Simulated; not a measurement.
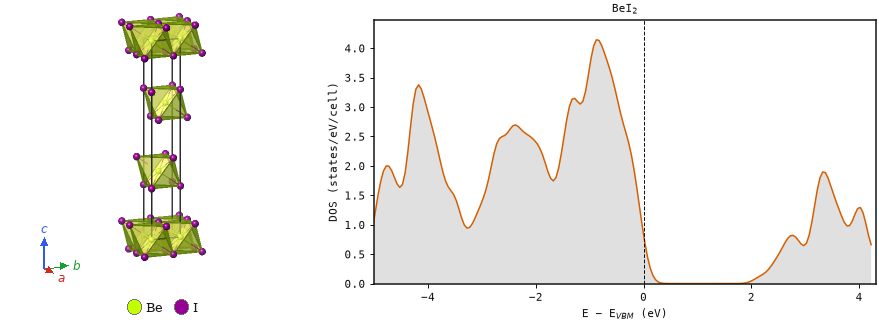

Density of states, beside the structure. Energies are counted from the top of the valence band. The curve is built from the levels of the k mesh with Gaussians 0.3 eV wide, which also blur the band edges.

System: BeI2, space group R-3m (No. 166), 3 atoms in the cell, CdCl2 (3R octahedral) bulk type, uniaxial (z) strain −0.9%.

Space group R-3m:H (No. 166). a = 3.834 Å, b = 3.834 Å, c = 19.836 Å, α = 90.00°, β = 90.00°, γ = 120.00°
```
atom  site  symmetry       x       y       z
  Be    3a       -3m  0.0000  0.0000  0.0000
   I    6c        3m  0.3333  0.6667  0.9238
```

Computed with an electronic-structure code: DFT, PBE, plane waves, PAW, no spin polarisation, 8×8×8 k mesh, 420 eV cutoff, Fermi-Dirac smearing of 0.02 eV.

Q: Metal or insulator, going by the density of states?

A: There is a gap; over the k points computed it is 2.12 eV (indirect; the smallest direct gap is 2.56 eV).

Q: Where is the tallest peak of the filled states in the window?

A: Within the window shown, the tallest peak of the filled states lies 0.9 eV under the valence-band top, at about 4.1 states per eV and cell.

Spin-orbit coupling is left out, which matters for I.

Timing: the PBE single point behind this (3 atoms in its input) needed 2 s of wall time on 4 threads of Arm Neoverse V2. The command was `dft run input.yaml --threads 4 --pin off --max-ram 3686MiB --backend cpu --events-out ev --progress --plain --runs-dir out`. The host was shared, and the program was a development build.
